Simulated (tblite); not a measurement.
Frequency calculation, with input and output: C3H11BN2Si (charge +1)

System: C3H11BN2Si, charge +1, multiplicity 2.
Method: GFN2-xTB harmonic vibrations, gas phase (tblite 0.8.0).

It belongs to a series of runs on one base structure; here: electron removed.

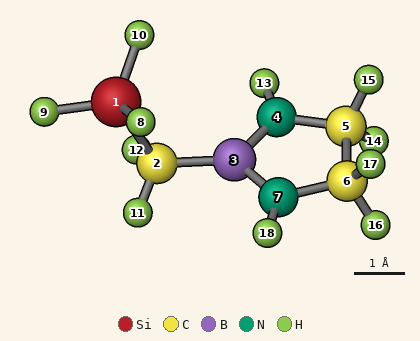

*The structure as given in the input (ball-and-stick view, seen at a tilt; atoms are numbered from 1 in the order of the input).*

**The input**
```
{"job": {"kind": "ir", "xc": "GFN2-xTB", "basis": "xTB"}, "charge": 1, "multiplicity": 2}
Si    -2.764523    -0.071894     0.776658
C     -1.355521    -1.173987    -0.026712
B      0.007290    -0.427928    -0.055474
N      0.512463     0.409605    -1.081624
C      1.801093     0.947531    -0.783541
C      2.139919     0.385494     0.600383
N      1.007642    -0.411789     0.948836
H     -2.320372     0.232451     2.137356
H     -3.953135    -0.916108     0.713537
H     -2.850941     1.139395    -0.039862
H     -1.324060    -2.087205     0.561341
H     -1.713436    -1.434332    -1.019060
H      0.097244     0.645125    -1.968844
H      2.539959     0.649913    -1.540134
H      1.780710     2.045900    -0.789379
H      3.059498    -0.215586     0.585330
H      2.305414     1.180299     1.340268
H      1.021997    -0.890568     1.834983
```

The first line tells a small driver script what to run in tblite; the rest is the geometry in Å.

Launch command:
```bash
OMP_NUM_THREADS=1 python <driver script> task.json out
```

**The program's output**
```
mode    cm-1     km/mol
  1      39.8      0.01
  2      83.1      0.99
  3      98.3      0.05
  4     165.1      0.28
  5     209.3      2.25
  6     248.6      1.41
  7     436.7      1.83
  8     459.9     13.35
  9     489.0      9.41
 10     564.0     37.46
 11     589.8      1.29
 12     594.6     77.95
 13     644.2    374.44
 14     687.5     15.79
 15     705.5      2.65
 16     738.0    165.28
 17     753.7    181.24
 18     756.3    562.52
 19     787.6      1.27
 20     849.2      2.94
 21     939.2     12.46
 22     975.3     83.19
 23     980.9      2.54
 24    1063.2     90.14
 25    1072.6    220.94
 26    1097.5      0.17
 27    1110.2      6.24
 28    1143.7      7.28
 29    1148.5     25.05
 30    1177.9      3.53
 31    1242.4     11.97
 32    1256.5     22.27
 33    1285.7      9.63
 34    1370.6     53.13
 35    1403.4     46.25
 36    1421.4    196.06
 37    1438.0      6.26
 38    2279.0    259.02
 39    2279.6     79.34
 40    2303.8     70.80
 41    2863.0      0.49
 42    2874.9      0.68
 43    2907.3      0.66
 44    2911.4     24.56
 45    3027.3      7.58
 46    3028.0      6.92
 47    3473.9     91.00
 48    3478.2     25.03
```

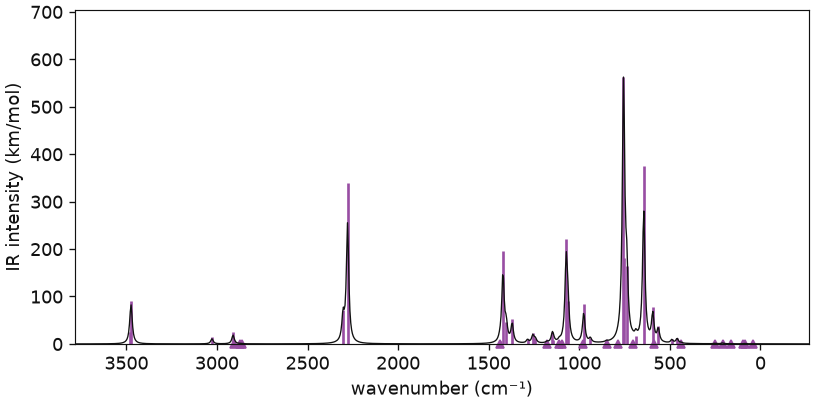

*Harmonic infrared spectrum, unscaled: sticks (degenerate modes added up, dark ones marked on the axis) with a Lorentzian envelope of 16 cm⁻¹ full width, scaled to the tallest stick.*

48 modes from 40 to 3478 cm⁻¹, none imaginary. The strongest line is at 756 cm⁻¹ (563 km/mol).

**Key numbers**

- outcome: converged
- total energy: −556.2471 eV
- zero-point energy: 87.8520 kcal/mol
- hardware: 1 CPU thread, shared host
- wall time: 2.4 s
- peak memory: 0.18 GiB

Hardware: one thread of AMD EPYC. The machine was shared with other jobs.
